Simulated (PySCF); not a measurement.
**Run report: CH5GaO2, geometry relaxation**

The run: geometry relaxation of CH5GaO2, SMILES [CH3][Ga]([OH])[OH]. Method and program: PBE0-D3(BJ)/def2-SVP geometry optimisation, gas phase (PySCF 2.14.0).

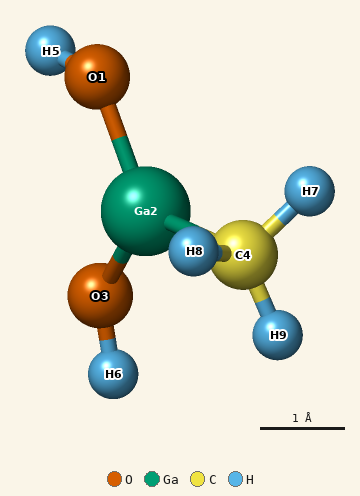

Figure 1. The input geometry (ball-and-stick view, seen at a tilt; atoms are numbered from 1 in the order of the input). Sticks mark near contacts. Bond lengths as drawn: C–Ga 2.04 Å, C–H 1.05 to 1.10 Å, Ga–O 1.71 to 1.74 Å and H–O 0.95 to 0.96 Å.

## Input file
```
{"job": {"xc": "PBE0", "basis": "def2-SVP", "d3": "d3bj", "grid": 2, "kind": "geom", "shake": 0.01}, "charge": 0, "multiplicity": 1}
O     -1.674207     0.582816     1.037815
Ga    -0.230049    -0.117359     0.440096
O      0.418799    -1.297794     1.542731
C      0.524925     0.476789    -1.356153
H     -2.076794     0.374049     1.870882
H      1.224541    -1.818636     1.470388
H     -0.309292     0.438989    -2.075951
H      0.862564     1.505124    -1.282875
H      1.303761    -0.167126    -1.655484
```

The first line tells a small driver script what to run in PySCF; the rest is the geometry in Å.

Machine: 1 CPU thread, shared host.

Launched with:
```bash
OMP_NUM_THREADS=1 python <driver script> task.json out
```

## The program's output
```
step   0  E = -2115.61906316  max force = 0.041785
step   1  E = -2115.62730745  max force = 0.014627
step   2  E = -2115.62817932  max force = 0.005320
step   3  E = -2115.62835238  max force = 0.001103
step   4  E = -2115.62837895  max force = 0.000835
step   5  E = -2115.62838689  max force = 0.000193
optimisation converged
```

## Trajectory as extended XYZ (Å, eV, eV/Å), 6 frames, from step=0 to step=5
```
9
Properties=species:S:1:pos:R:3:forces:R:3 step=0 energy=-57568.92700
O    -1.6742    0.5828    1.0378   -1.4751   1.1332  -0.1142
Ga   -0.2301   -0.1174    0.4401    1.6721   0.2648  -2.1487
O     0.4188   -1.2978    1.5427    0.4792  -0.9739   0.9824
C     0.5249    0.4768   -1.3561   -2.0980   0.1564   1.4634
H    -2.0768    0.3740    1.8709   -0.0611  -0.3055   0.5557
H     1.2245   -1.8186    1.4704   -0.1645   0.2592  -0.2444
H    -0.3093    0.4390   -2.0760    0.1318  -0.0178  -0.0011
H     0.8626    1.5051   -1.2829    0.2292   0.4409   0.0544
H     1.3038   -0.1671   -1.6555    1.2865  -0.9572  -0.5474
9
Properties=species:S:1:pos:R:3:forces:R:3 step=1 energy=-57569.15134
O    -1.7944    0.6903    1.0130    0.7522  -0.4012  -0.2487
Ga   -0.2572   -0.0654    0.4054   -0.4514  -0.1274   0.7348
O     0.3728   -1.2824    1.6012   -0.2909   0.4979  -0.4210
C     0.5280    0.4189   -1.3025   -0.0069   0.1058  -0.0933
H    -1.9996    0.3170    1.8781   -0.0787   0.0479   0.0108
H     1.1952   -1.6931    1.3219    0.0787  -0.0632  -0.0027
H    -0.2556    0.3875   -2.0738    0.0056   0.0043  -0.0165
H     0.9067    1.4529   -1.2522   -0.0066  -0.0702   0.0008
H     1.3483   -0.2491   -1.5998   -0.0018   0.0062   0.0357
9
Properties=species:S:1:pos:R:3:forces:R:3 step=2 energy=-57569.17506
O    -1.7756    0.6768    1.0101    0.2735  -0.1735  -0.0467
Ga   -0.2581   -0.0691    0.4120   -0.1754   0.0049   0.1899
O     0.3667   -1.2696    1.5952   -0.0024   0.1261  -0.1677
C     0.5247    0.4197   -1.3019   -0.0480   0.0232  -0.0144
H    -1.9974    0.3155    1.8764   -0.0619   0.0547  -0.0208
H     1.1887   -1.6876    1.3194   -0.0142  -0.0269   0.0478
H    -0.2560    0.3882   -2.0764    0.0121  -0.0014  -0.0014
H     0.9047    1.4511   -1.2501    0.0097  -0.0046   0.0036
H     1.3467   -0.2482   -1.5934    0.0064  -0.0025   0.0097
9
Properties=species:S:1:pos:R:3:forces:R:3 step=3 energy=-57569.17977
O    -1.7648    0.6705    1.0029   -0.0090  -0.0291   0.0547
Ga   -0.2571   -0.0739    0.4173    0.0185   0.0157  -0.0567
O     0.3783   -1.2673    1.5880    0.0508  -0.0229   0.0003
C     0.5193    0.4201   -1.2983   -0.0196   0.0027  -0.0010
H    -2.0123    0.3288    1.8694   -0.0348   0.0341  -0.0191
H     1.1975   -1.6942    1.3185   -0.0213  -0.0067   0.0288
H    -0.2595    0.3880   -2.0743    0.0052   0.0006  -0.0035
H     0.8997    1.4511   -1.2444    0.0057   0.0061  -0.0005
H     1.3433   -0.2462   -1.5879    0.0046  -0.0006  -0.0031
9
Properties=species:S:1:pos:R:3:forces:R:3 step=4 energy=-57569.18049
O    -1.7631    0.6665    1.0035   -0.0213  -0.0033   0.0259
Ga   -0.2551   -0.0759    0.4173    0.0242   0.0041  -0.0430
O     0.3836   -1.2674    1.5884    0.0250  -0.0132   0.0094
C     0.5181    0.4215   -1.2998   -0.0129   0.0005   0.0081
H    -2.0213    0.3332    1.8697   -0.0111   0.0127  -0.0119
H     1.2011   -1.6998    1.3240   -0.0072  -0.0038   0.0108
H    -0.2603    0.3893   -2.0761    0.0010   0.0005  -0.0005
H     0.8981    1.4527   -1.2451    0.0013   0.0032   0.0015
H     1.3432   -0.2433   -1.5905    0.0010  -0.0007  -0.0005
9
Properties=species:S:1:pos:R:3:forces:R:3 step=5 energy=-57569.18071
O    -1.7628    0.6636    1.0019   -0.0052   0.0019  -0.0026
Ga   -0.2530   -0.0778    0.4168    0.0075  -0.0099   0.0026
O     0.3896   -1.2675    1.5890   -0.0014   0.0050   0.0053
C     0.5167    0.4225   -1.2998   -0.0004   0.0030  -0.0040
H    -2.0280    0.3360    1.8677    0.0002  -0.0026   0.0003
H     1.2057   -1.7037    1.3273    0.0006   0.0002  -0.0017
H    -0.2620    0.3903   -2.0758   -0.0002   0.0010   0.0005
H     0.8955    1.4542   -1.2438   -0.0006   0.0003   0.0007
H     1.3425   -0.2407   -1.5919   -0.0004   0.0011  -0.0011
```

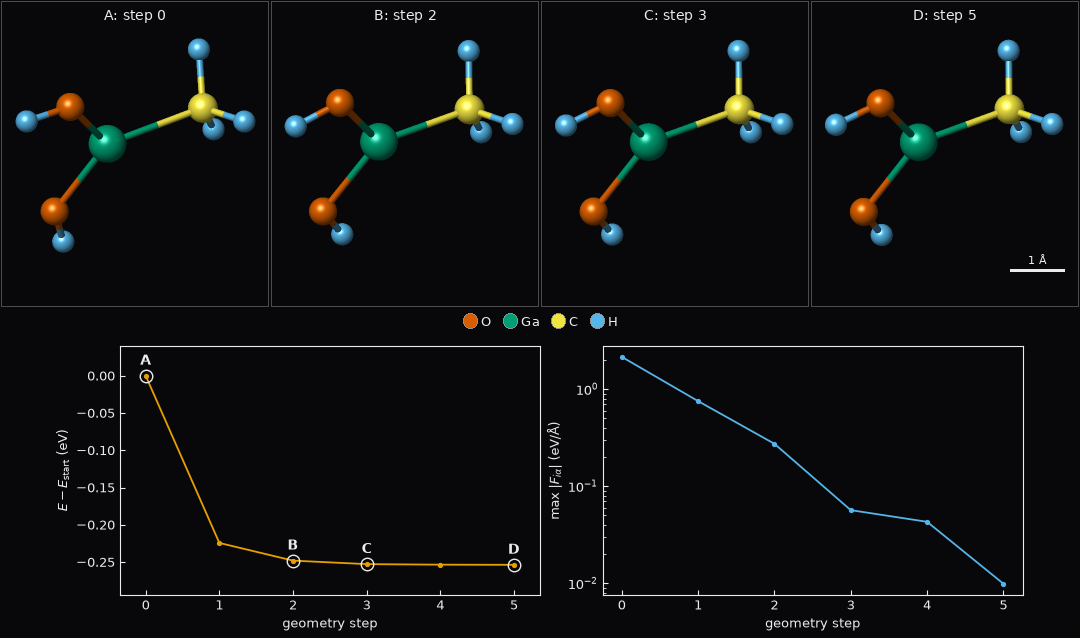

Figure 2. Frames of the relaxation (ball-and-stick view, seen at a tilt) above the curves, on which the letters mark them (steps are counted from 0).

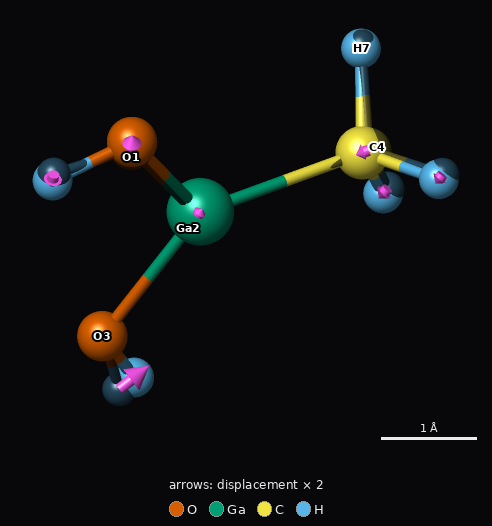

Figure 3. Start (faint) and end (solid) with the displacements as pink arrows, magnified 2 times (ball-and-stick view, seen at a tilt). The two geometries are laid on each other by the best rigid fit. Over 5 geometry steps the energy falls by 0.254 eV. Largest force component: 2.1 eV/Å at the start, 0.0099 eV/Å at the end. The largest move after the best rigid fit is that of H6, 0.20 Å. Largest moves by element: H 0.20 Å, O 0.10 Å, C 0.07 Å, Ga 0.04 Å. Among the contacts that change: Ga2–C4 2.037 → 1.947 Å, O1–Ga2 1.713 → 1.781 Å, Ga2–O3 1.741 → 1.789 Å, C4–H9 1.054 → 1.099 Å. Among the angles that change: Ga2–O3–H6 129.2° → 115.3°, Ga2–O1–H5 125.1° → 112.8°, Ga2–C4–H7 106.6° → 109.6°. (Atoms are counted from 1 in the order of the input.)

## Summary

```tsv
quantity	value
outcome	converged
total energy	−2115.628387 hartree
dipole moment	2.18 D
point group	C1
wall time	38 s
peak memory	0.52 GiB
```

Hardware used: one thread of Intel Xeon Platinum 8259CL. The machine was shared with other jobs.
